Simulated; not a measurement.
## Run report: CH₄ClFSi, molecular dynamics (part 1 of 2)

The run: molecular dynamics of CH₄ClFSi. Method and program: RKS PBE0/def2-SVP.

It belongs to a series of runs on one base structure; here: dynamics from the last frame of an earlier run.

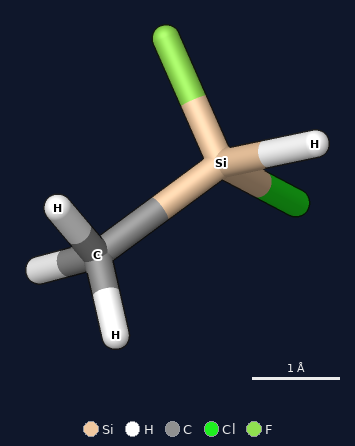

Fig. 1: The input geometry (stick view, seen at a tilt). Bond lengths as drawn: Cl–Si 2.04 Å, C–H 1.09 to 1.10 Å, C–Si 1.84 Å, F–Si 1.59 Å and H–Si 1.51 Å.

### Input file
```yaml
crystal:
  periodic: [false, false, false]
  atoms:
    - { symbol: Si, position_ang: [0.096891, 0.116605, 0.085818] }
    - { symbol: H, position_ang: [-0.079636, 0.24919, 1.580632] }
    - { symbol: C, position_ang: [1.683919, -0.573985, -0.546548] }
    - { symbol: H, position_ang: [1.70772, -1.586402, -0.140066] }
    - { symbol: H, position_ang: [1.730859, -0.516753, -1.648338] }
    - { symbol: H, position_ang: [2.608164, -0.205004, -0.104994] }
    - { symbol: Cl, position_ang: [-0.520296, 1.85025, -0.801722] }
    - { symbol: F, position_ang: [-0.971926, -0.991827, -0.292436] }
basis:
  gaussian: { orbitals: def2-SVP }
hamiltonian:
  xc: pbe0
md:
  timestep: 0.5
  n_steps: 150
  ensemble: nvt_nose_hoover
  temperature: 300.0
  initial_velocities: maxwell_boltzmann
  seed: 797258
```

Hardware: 1 thread of Arm Neoverse V1, 24 GiB of memory available, shared host.

Command:
```bash
dft run input.yaml --threads 1 --pin off --max-ram 2048MiB --backend cpu --events-out ev --progress --plain --runs-dir out
```

### Output
```
Engine: dft, aarch64-unknown-linux-gnu
Functional definition: PBE0
  parameter a = 0.25
  parameter kappa = 0.804
  parameter beta = 0.06672455060314922
  exchange = (1 - a)*pbe_x(kappa = kappa, mu = beta*pi^2/3) + a*exact_x
  correlation = pbe_c(beta = beta)
863 factors; integrals over basis functions are off by at most 4.0e-4 eV
mean field evaluation 1: about -24197.2330 eV, gradient 4.7e1 eV
mean field evaluation 2: about -24195.4822 eV, gradient 5.5e1 eV
mean field evaluation 4: about -24201.8175 eV, gradient 1.9e0 eV
mean field evaluation 8: about -24201.8323 eV, gradient 7.0e-2 eV
mean field evaluation 16: about -24201.8323 eV, gradient 1.5e-5 eV
mean field -24201.83230251 eV, -889.4009325263 hartree, gradient 1.5e-5 eV, S^2 0.000000; 0 other end points of the search recorded, 0 dependent functions left out
the calculation of the forces begins
reference -24201.83232611 eV, -889.4009333934 hartree; 25, 25 occupied and 59, 59 virtual orbitals, 863 factors
md step     0: t =     0.00 fs  T =   300.0 K  F+E_penalty+E_count = -24201.83230251 eV  E_kin = 0.232668 eV  conserved = -24201.59963452 eV  (25 SCF iters)
these checks for a lower state are left out or cut short: starts, cluster_reference, orbital_swaps, neighbouring_geometries, increment
863 factors; integrals over basis functions are off by at most 4.0e-4 eV
mean field -24201.80962078 eV, -889.4000989880 hartree, gradient 6.9e-5 eV, S^2 0.000000; 0 other end points of the search recorded, 0 dependent functions left out
the calculation of the forces begins
reference -24201.80964437 eV, -889.4000998550 hartree; 25, 25 occupied and 59, 59 virtual orbitals, 863 factors
md step     1: t =     0.50 fs  T =   271.3 K  F+E_penalty+E_count = -24201.80962078 eV  E_kin = 0.210385 eV  conserved = -24201.59923568 eV  (25 SCF iters)
[... from here on the SCF iterations and repeated set-up lines of each step are left out, up to the last step ...]
md step     2: t =     1.00 fs  T =   224.8 K  F+E_penalty+E_count = -24201.77277388 eV  E_kin = 0.174314 eV  conserved = -24201.59846133 eV  (25 SCF iters)
md step     3: t =     1.50 fs  T =   175.4 K  F+E_penalty+E_count = -24201.73365176 eV  E_kin = 0.136030 eV  conserved = -24201.59762551 eV  (25 SCF iters)
md step     4: t =     2.00 fs  T =   139.4 K  F+E_penalty+E_count = -24201.70513196 eV  E_kin = 0.108081 eV  conserved = -24201.59705946 eV  (23 SCF iters)
md step     5: t =     2.50 fs  T =   127.7 K  F+E_penalty+E_count = -24201.69599531 eV  E_kin = 0.099058 eV  conserved = -24201.59695227 eV  (23 SCF iters)
md step     6: t =     3.00 fs  T =   142.8 K  F+E_penalty+E_count = -24201.70798714 eV  E_kin = 0.110745 eV  conserved = -24201.59726749 eV  (23 SCF iters)
md step     7: t =     3.50 fs  T =   178.6 K  F+E_penalty+E_count = -24201.73625496 eV  E_kin = 0.138487 eV  conserved = -24201.59780782 eV  (23 SCF iters)
md step     8: t =     4.00 fs  T =   224.3 K  F+E_penalty+E_count = -24201.77226910 eV  E_kin = 0.173973 eV  conserved = -24201.59835822 eV  (26 SCF iters)
md step     9: t =     4.50 fs  T =   268.8 K  F+E_penalty+E_count = -24201.80714499 eV  E_kin = 0.208450 eV  conserved = -24201.59878605 eV  (25 SCF iters)
md step    10: t =     5.00 fs  T =   302.9 K  F+E_penalty+E_count = -24201.83385795 eV  E_kin = 0.234943 eV  conserved = -24201.59904124 eV  (25 SCF iters)
md step    11: t =     5.50 fs  T =   321.4 K  F+E_penalty+E_count = -24201.84821499 eV  E_kin = 0.249271 eV  conserved = -24201.59910752 eV  (25 SCF iters)
md step    12: t =     6.00 fs  T =   322.9 K  F+E_penalty+E_count = -24201.84922102 eV  E_kin = 0.250455 eV  conserved = -24201.59896825 eV  (25 SCF iters)
md step    13: t =     6.50 fs  T =   310.7 K  F+E_penalty+E_count = -24201.83930955 eV  E_kin = 0.240930 eV  conserved = -24201.59861885 eV  (25 SCF iters)
md step    14: t =     7.00 fs  T =   291.9 K  F+E_penalty+E_count = -24201.82426370 eV  E_kin = 0.226423 eV  conserved = -24201.59811492 eV  (25 SCF iters)
md step    15: t =     7.50 fs  T =   277.1 K  F+E_penalty+E_count = -24201.81217529 eV  E_kin = 0.214875 eV  conserved = -24201.59760750 eV  (26 SCF iters)
md step    16: t =     8.00 fs  T =   275.9 K  F+E_penalty+E_count = -24201.81097521 eV  E_kin = 0.213992 eV  conserved = -24201.59732369 eV  (26 SCF iters)
md step    17: t =     8.50 fs  T =   293.8 K  F+E_penalty+E_count = -24201.82495787 eV  E_kin = 0.227875 eV  conserved = -24201.59745744 eV  (25 SCF iters)
md step    18: t =     9.00 fs  T =   327.9 K  F+E_penalty+E_count = -24201.85191782 eV  E_kin = 0.254295 eV  conserved = -24201.59803565 eV  (25 SCF iters)
md step    19: t =     9.50 fs  T =   366.8 K  F+E_penalty+E_count = -24201.88286336 eV  E_kin = 0.284459 eV  conserved = -24201.59885899 eV  (25 SCF iters)
md step    20: t =    10.00 fs  T =   394.6 K  F+E_penalty+E_count = -24201.90510955 eV  E_kin = 0.306020 eV  conserved = -24201.59958601 eV  (26 SCF iters)
md step    21: t =    10.50 fs  T =   397.3 K  F+E_penalty+E_count = -24201.90749883 eV  E_kin = 0.308134 eV  conserved = -24201.59990034 eV  (25 SCF iters)
md step    22: t =    11.00 fs  T =   369.0 K  F+E_penalty+E_count = -24201.88525799 eV  E_kin = 0.286176 eV  conserved = -24201.59965083 eV  (25 SCF iters)
md step    23: t =    11.50 fs  T =   314.6 K  F+E_penalty+E_count = -24201.84233019 eV  E_kin = 0.244015 eV  conserved = -24201.59891142 eV  (25 SCF iters)
md step    24: t =    12.00 fs  T =   248.7 K  F+E_penalty+E_count = -24201.79021462 eV  E_kin = 0.192871 eV  conserved = -24201.59796108 eV  (27 SCF iters)
md step    25: t =    12.50 fs  T =   189.7 K  F+E_penalty+E_count = -24201.74364894 eV  E_kin = 0.147110 eV  conserved = -24201.59717436 eV  (26 SCF iters)
md step    26: t =    13.00 fs  T =   153.0 K  F+E_penalty+E_count = -24201.71484859 eV  E_kin = 0.118657 eV  conserved = -24201.59684428 eV  (23 SCF iters)
md step    27: t =    13.50 fs  T =   145.3 K  F+E_penalty+E_count = -24201.70902271 eV  E_kin = 0.112663 eV  conserved = -24201.59702916 eV  (23 SCF iters)
md step    28: t =    14.00 fs  T =   163.1 K  F+E_penalty+E_count = -24201.72339410 eV  E_kin = 0.126528 eV  conserved = -24201.59755652 eV  (23 SCF iters)
md step    29: t =    14.50 fs  T =   196.3 K  F+E_penalty+E_count = -24201.74969807 eV  E_kin = 0.152244 eV  conserved = -24201.59817171 eV  (26 SCF iters)
md step    30: t =    15.00 fs  T =   232.2 K  F+E_penalty+E_count = -24201.77805499 eV  E_kin = 0.180124 eV  conserved = -24201.59868507 eV  (25 SCF iters)
md step    31: t =    15.50 fs  T =   260.2 K  F+E_penalty+E_count = -24201.80003409 eV  E_kin = 0.201819 eV  conserved = -24201.59901250 eV  (25 SCF iters)
md step    32: t =    16.00 fs  T =   273.2 K  F+E_penalty+E_count = -24201.81018771 eV  E_kin = 0.211904 eV  conserved = -24201.59912886 eV  (25 SCF iters)
md step    33: t =    16.50 fs  T =   268.8 K  F+E_penalty+E_count = -24201.80660664 eV  E_kin = 0.208483 eV  conserved = -24201.59901963 eV  (25 SCF iters)
md step    34: t =    17.00 fs  T =   249.4 K  F+E_penalty+E_count = -24201.79118140 eV  E_kin = 0.193451 eV  conserved = -24201.59867528 eV  (25 SCF iters)
md step    35: t =    17.50 fs  T =   222.4 K  F+E_penalty+E_count = -24201.76961975 eV  E_kin = 0.172472 eV  conserved = -24201.59813889 eV  (24 SCF iters)
md step    36: t =    18.00 fs  T =   198.6 K  F+E_penalty+E_count = -24201.75057557 eV  E_kin = 0.154053 eV  conserved = -24201.59755700 eV  (27 SCF iters)
md step    37: t =    18.50 fs  T =   189.7 K  F+E_penalty+E_count = -24201.74322498 eV  E_kin = 0.147132 eV  conserved = -24201.59717022 eV  (23 SCF iters)
md step    38: t =    19.00 fs  T =   203.0 K  F+E_penalty+E_count = -24201.75353790 eV  E_kin = 0.157455 eV  conserved = -24201.59720598 eV  (23 SCF iters)
md step    39: t =    19.50 fs  T =   237.7 K  F+E_penalty+E_count = -24201.78088045 eV  E_kin = 0.184331 eV  conserved = -24201.59772662 eV  (23 SCF iters)
md step    40: t =    20.00 fs  T =   283.5 K  F+E_penalty+E_count = -24201.81716609 eV  E_kin = 0.219856 eV  conserved = -24201.59855392 eV  (25 SCF iters)
md step    41: t =    20.50 fs  T =   324.4 K  F+E_penalty+E_count = -24201.84961183 eV  E_kin = 0.251587 eV  conserved = -24201.59934650 eV  (25 SCF iters)
md step    42: t =    21.00 fs  T =   345.0 K  F+E_penalty+E_count = -24201.86595750 eV  E_kin = 0.267595 eV  conserved = -24201.59976854 eV  (26 SCF iters)
md step    43: t =    21.50 fs  T =   337.1 K  F+E_penalty+E_count = -24201.85962588 eV  E_kin = 0.261478 eV  conserved = -24201.59963890 eV  (25 SCF iters)
md step    44: t =    22.00 fs  T =   303.1 K  F+E_penalty+E_count = -24201.83253301 eV  E_kin = 0.235101 eV  conserved = -24201.59900210 eV  (25 SCF iters)
md step    45: t =    22.50 fs  T =   255.2 K  F+E_penalty+E_count = -24201.79440269 eV  E_kin = 0.197922 eV  conserved = -24201.59811904 eV  (25 SCF iters)
md step    46: t =    23.00 fs  T =   210.3 K  F+E_penalty+E_count = -24201.75875358 eV  E_kin = 0.163086 eV  conserved = -24201.59736357 eV  (25 SCF iters)
md step    47: t =    23.50 fs  T =   183.0 K  F+E_penalty+E_count = -24201.73720677 eV  E_kin = 0.141921 eV  conserved = -24201.59703392 eV  (23 SCF iters)
md step    48: t =    24.00 fs  T =   179.9 K  F+E_penalty+E_count = -24201.73494211 eV  E_kin = 0.139550 eV  conserved = -24201.59719038 eV  (24 SCF iters)
md step    49: t =    24.50 fs  T =   198.4 K  F+E_penalty+E_count = -24201.74967175 eV  E_kin = 0.153867 eV  conserved = -24201.59765827 eV  (23 SCF iters)
md step    50: t =    25.00 fs  T =   229.4 K  F+E_penalty+E_count = -24201.77413902 eV  E_kin = 0.177876 eV  conserved = -24201.59818265 eV  (26 SCF iters)
md step    51: t =    25.50 fs  T =   262.2 K  F+E_penalty+E_count = -24201.79994131 eV  E_kin = 0.203352 eV  conserved = -24201.59858674 eV  (25 SCF iters)
md step    52: t =    26.00 fs  T =   288.4 K  F+E_penalty+E_count = -24201.82036856 eV  E_kin = 0.223643 eV  conserved = -24201.59881163 eV  (25 SCF iters)
md step    53: t =    26.50 fs  T =   302.8 K  F+E_penalty+E_count = -24201.83152549 eV  E_kin = 0.234839 eV  conserved = -24201.59886811 eV  (25 SCF iters)
md step    54: t =    27.00 fs  T =   304.1 K  F+E_penalty+E_count = -24201.83235486 eV  E_kin = 0.235863 eV  conserved = -24201.59877096 eV  (25 SCF iters)
md step    55: t =    27.50 fs  T =   294.4 K  F+E_penalty+E_count = -24201.82444381 eV  E_kin = 0.228297 eV  conserved = -24201.59852325 eV  (25 SCF iters)
md step    56: t =    28.00 fs  T =   278.8 K  F+E_penalty+E_count = -24201.81190315 eV  E_kin = 0.216232 eV  conserved = -24201.59814106 eV  (26 SCF iters)
md step    57: t =    28.50 fs  T =   265.4 K  F+E_penalty+E_count = -24201.80096138 eV  E_kin = 0.205820 eV  conserved = -24201.59770018 eV  (26 SCF iters)
md step    58: t =    29.00 fs  T =   262.9 K  F+E_penalty+E_count = -24201.79863289 eV  E_kin = 0.203921 eV  conserved = -24201.59735858 eV  (26 SCF iters)
md step    59: t =    29.50 fs  T =   278.0 K  F+E_penalty+E_count = -24201.81021510 eV  E_kin = 0.215643 eV  conserved = -24201.59731004 eV  (23 SCF iters)
md step    60: t =    30.00 fs  T =   311.4 K  F+E_penalty+E_count = -24201.83636511 eV  E_kin = 0.241532 eV  conserved = -24201.59767156 eV  (25 SCF iters)
md step    61: t =    30.50 fs  T =   355.9 K  F+E_penalty+E_count = -24201.87143193 eV  E_kin = 0.276009 eV  conserved = -24201.59837534 eV  (25 SCF iters)
md step    62: t =    31.00 fs  T =   397.8 K  F+E_penalty+E_count = -24201.90458083 eV  E_kin = 0.308493 eV  conserved = -24201.59916592 eV  (25 SCF iters)
md step    63: t =    31.50 fs  T =   421.9 K  F+E_penalty+E_count = -24201.92373294 eV  E_kin = 0.327229 eV  conserved = -24201.59971293 eV  (25 SCF iters)
md step    64: t =    32.00 fs  T =   418.0 K  F+E_penalty+E_count = -24201.92060286 eV  E_kin = 0.324170 eV  conserved = -24201.59977096 eV  (25 SCF iters)
md step    65: t =    32.50 fs  T =   385.0 K  F+E_penalty+E_count = -24201.89443695 eV  E_kin = 0.298598 eV  conserved = -24201.59929442 eV  (25 SCF iters)
md step    66: t =    33.00 fs  T =   332.4 K  F+E_penalty+E_count = -24201.85267493 eV  E_kin = 0.257761 eV  conserved = -24201.59847095 eV  (25 SCF iters)
md step    67: t =    33.50 fs  T =   276.0 K  F+E_penalty+E_count = -24201.80804200 eV  E_kin = 0.214033 eV  conserved = -24201.59765025 eV  (25 SCF iters)
md step    68: t =    34.00 fs  T =   231.8 K  F+E_penalty+E_count = -24201.77321132 eV  E_kin = 0.179754 eV  conserved = -24201.59717011 eV  (23 SCF iters)
md step    69: t =    34.50 fs  T =   209.2 K  F+E_penalty+E_count = -24201.75567603 eV  E_kin = 0.162285 eV  conserved = -24201.59716867 eV  (23 SCF iters)
md step    70: t =    35.00 fs  T =   208.7 K  F+E_penalty+E_count = -24201.75558128 eV  E_kin = 0.161888 eV  conserved = -24201.59753370 eV  (22 SCF iters)
md step    71: t =    35.50 fs  T =   223.3 K  F+E_penalty+E_count = -24201.76728466 eV  E_kin = 0.173168 eV  conserved = -24201.59802578 eV  (26 SCF iters)
md step    72: t =    36.00 fs  T =   243.0 K  F+E_penalty+E_count = -24201.78291957 eV  E_kin = 0.188458 eV  conserved = -24201.59844576 eV  (25 SCF iters)
md step    73: t =    36.50 fs  T =   259.0 K  F+E_penalty+E_count = -24201.79552868 eV  E_kin = 0.200890 eV  conserved = -24201.59870721 eV  (25 SCF iters)
md step    74: t =    37.00 fs  T =   265.6 K  F+E_penalty+E_count = -24201.80060308 eV  E_kin = 0.205957 eV  conserved = -24201.59880318 eV  (25 SCF iters)
md step    75: t =    37.50 fs  T =   260.3 K  F+E_penalty+E_count = -24201.79638774 eV  E_kin = 0.201893 eV  conserved = -24201.59874304 eV  (25 SCF iters)
md step    76: t =    38.00 fs  T =   244.5 K  F+E_penalty+E_count = -24201.78382074 eV  E_kin = 0.189634 eV  conserved = -24201.59852351 eV  (25 SCF iters)
md step    77: t =    38.50 fs  T =   222.8 K  F+E_penalty+E_count = -24201.76653047 eV  E_kin = 0.172801 eV  conserved = -24201.59814971 eV  (25 SCF iters)
md step    78: t =    39.00 fs  T =   203.0 K  F+E_penalty+E_count = -24201.75060402 eV  E_kin = 0.157419 eV  conserved = -24201.59768395 eV  (26 SCF iters)
md step    79: t =    39.50 fs  T =   194.4 K  F+E_penalty+E_count = -24201.74345734 eV  E_kin = 0.150756 eV  conserved = -24201.59727619 eV  (24 SCF iters)
md step    80: t =    40.00 fs  T =   205.0 K  F+E_penalty+E_count = -24201.75143588 eV  E_kin = 0.158962 eV  conserved = -24201.59712769 eV  (23 SCF iters)
md step    81: t =    40.50 fs  T =   237.4 K  F+E_penalty+E_count = -24201.77674654 eV  E_kin = 0.184107 eV  conserved = -24201.59738390 eV  (23 SCF iters)
md step    82: t =    41.00 fs  T =   286.5 K  F+E_penalty+E_count = -24201.81532975 eV  E_kin = 0.222163 eV  conserved = -24201.59802048 eV  (25 SCF iters)
md step    83: t =    41.50 fs  T =   339.7 K  F+E_penalty+E_count = -24201.85731538 eV  E_kin = 0.263481 eV  conserved = -24201.59882035 eV  (25 SCF iters)
md step    84: t =    42.00 fs  T =   381.7 K  F+E_penalty+E_count = -24201.89037569 eV  E_kin = 0.296047 eV  conserved = -24201.59946495 eV  (26 SCF iters)
md step    85: t =    42.50 fs  T =   400.0 K  F+E_penalty+E_count = -24201.90458716 eV  E_kin = 0.310199 eV  conserved = -24201.59968320 eV  (25 SCF iters)
md step    86: t =    43.00 fs  T =   390.3 K  F+E_penalty+E_count = -24201.89658852 eV  E_kin = 0.302671 eV  conserved = -24201.59936877 eV  (25 SCF iters)
md step    87: t =    43.50 fs  T =   358.6 K  F+E_penalty+E_count = -24201.87117926 eV  E_kin = 0.278133 eV  conserved = -24201.59864198 eV  (25 SCF iters)
md step    88: t =    44.00 fs  T =   318.9 K  F+E_penalty+E_count = -24201.83943604 eV  E_kin = 0.247338 eV  conserved = -24201.59782189 eV  (25 SCF iters)
md step    89: t =    44.50 fs  T =   286.8 K  F+E_penalty+E_count = -24201.81385328 eV  E_kin = 0.222413 eV  conserved = -24201.59727859 eV  (25 SCF iters)
md step    90: t =    45.00 fs  T =   272.7 K  F+E_penalty+E_count = -24201.80277294 eV  E_kin = 0.211498 eV  conserved = -24201.59721891 eV  (23 SCF iters)
md step    91: t =    45.50 fs  T =   278.1 K  F+E_penalty+E_count = -24201.80722425 eV  E_kin = 0.215697 eV  conserved = -24201.59757704 eV  (23 SCF iters)
md step    92: t =    46.00 fs  T =   296.4 K  F+E_penalty+E_count = -24201.82179798 eV  E_kin = 0.229860 eV  conserved = -24201.59809918 eV  (26 SCF iters)
md step    93: t =    46.50 fs  T =   317.3 K  F+E_penalty+E_count = -24201.83833954 eV  E_kin = 0.246079 eV  conserved = -24201.59854068 eV  (25 SCF iters)
md step    94: t =    47.00 fs  T =   331.8 K  F+E_penalty+E_count = -24201.84970098 eV  E_kin = 0.257326 eV  conserved = -24201.59878081 eV  (25 SCF iters)
md step    95: t =    47.50 fs  T =   334.6 K  F+E_penalty+E_count = -24201.85177061 eV  E_kin = 0.259492 eV  conserved = -24201.59881234 eV  (25 SCF iters)
md step    96: t =    48.00 fs  T =   324.6 K  F+E_penalty+E_count = -24201.84379523 eV  E_kin = 0.251783 eV  conserved = -24201.59867208 eV  (25 SCF iters)
md step    97: t =    48.50 fs  T =   304.7 K  F+E_penalty+E_count = -24201.82792134 eV  E_kin = 0.236306 eV  conserved = -24201.59839412 eV  (25 SCF iters)
md step    98: t =    49.00 fs  T =   280.5 K  F+E_penalty+E_count = -24201.80864028 eV  E_kin = 0.217519 eV  conserved = -24201.59801113 eV  (26 SCF iters)
md step    99: t =    49.50 fs  T =   259.9 K  F+E_penalty+E_count = -24201.79215485 eV  E_kin = 0.201562 eV  conserved = -24201.59758620 eV  (26 SCF iters)
md step   100: t =    50.00 fs  T =   251.6 K  F+E_penalty+E_count = -24201.78524812 eV  E_kin = 0.195102 eV  conserved = -24201.59723846 eV  (26 SCF iters)
md step   101: t =    50.50 fs  T =   262.3 K  F+E_penalty+E_count = -24201.79334319 eV  E_kin = 0.203412 eV  conserved = -24201.59712557 eV  (23 SCF iters)
md step   102: t =    51.00 fs  T =   294.0 K  F+E_penalty+E_count = -24201.81808836 eV  E_kin = 0.228026 eV  conserved = -24201.59736837 eV  (25 SCF iters)
md step   103: t =    51.50 fs  T =   341.8 K  F+E_penalty+E_count = -24201.85559938 eV  E_kin = 0.265074 eV  conserved = -24201.59795882 eV  (25 SCF iters)
md step   104: t =    52.00 fs  T =   394.0 K  F+E_penalty+E_count = -24201.89669265 eV  E_kin = 0.305550 eV  conserved = -24201.59872260 eV  (25 SCF iters)
md step   105: t =    52.50 fs  T =   435.8 K  F+E_penalty+E_count = -24201.92961400 eV  E_kin = 0.337977 eV  conserved = -24201.59937769 eV  (26 SCF iters)
md step   106: t =    53.00 fs  T =   454.7 K  F+E_penalty+E_count = -24201.94436381 eV  E_kin = 0.352613 eV  conserved = -24201.59965704 eV  (25 SCF iters)
md step   107: t =    53.50 fs  T =   445.3 K  F+E_penalty+E_count = -24201.93675884 eV  E_kin = 0.345392 eV  conserved = -24201.59943180 eV  (25 SCF iters)
md step   108: t =    54.00 fs  T =   412.3 K  F+E_penalty+E_count = -24201.91034599 eV  E_kin = 0.319767 eV  conserved = -24201.59878787 eV  (25 SCF iters)
md step   109: t =    54.50 fs  T =   367.9 K  F+E_penalty+E_count = -24201.87502798 eV  E_kin = 0.285349 eV  conserved = -24201.59801368 eV  (25 SCF iters)
md step   110: t =    55.00 fs  T =   327.0 K  F+E_penalty+E_count = -24201.84266158 eV  E_kin = 0.253640 eV  conserved = -24201.59746589 eV  (25 SCF iters)
md step   111: t =    55.50 fs  T =   300.3 K  F+E_penalty+E_count = -24201.82169982 eV  E_kin = 0.232882 eV  conserved = -24201.59735965 eV  (25 SCF iters)
md step   112: t =    56.00 fs  T =   290.0 K  F+E_penalty+E_count = -24201.81393233 eV  E_kin = 0.224919 eV  conserved = -24201.59764753 eV  (26 SCF iters)
md step   113: t =    56.50 fs  T =   291.0 K  F+E_penalty+E_count = -24201.81507195 eV  E_kin = 0.225701 eV  conserved = -24201.59809577 eV  (26 SCF iters)
md step   114: t =    57.00 fs  T =   294.6 K  F+E_penalty+E_count = -24201.81813886 eV  E_kin = 0.228483 eV  conserved = -24201.59847301 eV  (25 SCF iters)
md step   115: t =    57.50 fs  T =   293.0 K  F+E_penalty+E_count = -24201.81698622 eV  E_kin = 0.227229 eV  conserved = -24201.59866876 eV  (25 SCF iters)
```

Timing: the PBE0/def2-SVP dynamics run behind this (8 atoms in its input) needed 7.4 min of wall time on one thread of Arm Neoverse V1. The machine was shared, so the time is rough. The program was a development build.
